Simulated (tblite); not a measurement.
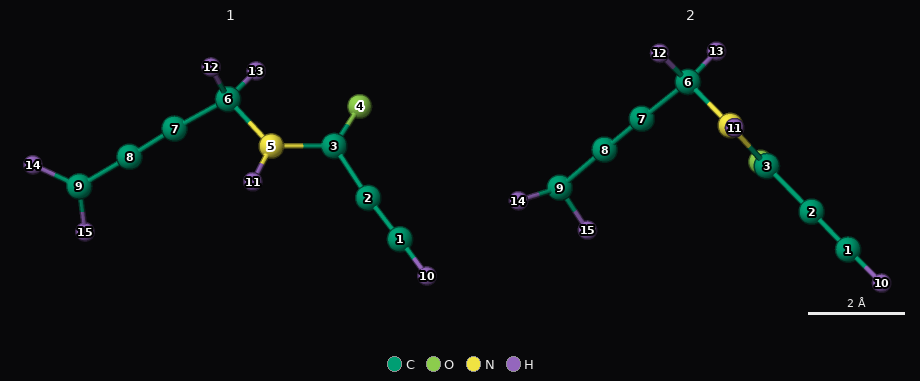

Two geometries of C$_{7}$H$_{6}$NO (multiplicity 2), drawn at one scale. One is the start of a relaxation, the other its converged end. A ball-and-stick model, seen at a tilt.

Method: GFN2-xTB geometry optimisation, gas phase in tblite 0.8.0. 

> Which one is relaxed?

Structure 1 is the relaxed one. The energy falls by 1.263 eV in 137 geometry steps. O4 moves most after the best rigid fit: 1.86 Å. Largest moves by element: O 1.86 Å, H 1.49 Å, C 0.74 Å, N 0.58 Å. Some distances before and after: C8–C9 1.472 → 1.350 Å, C3–N5 1.442 → 1.355 Å, C3–O4 1.280 → 1.212 Å, C9–H15 1.125 → 1.075 Å. Among the angles between lasting bonds that change: C8–C9–H15 105.9° → 120.7°, C8–C9–H14 109.7° → 120.7°, C3–N5–C6 113.8° → 121.7°. Groups turn about N5–C6 by about 70°. Cost: 0.65 s on 1 thread of Arm Neoverse V2, on a shared host.
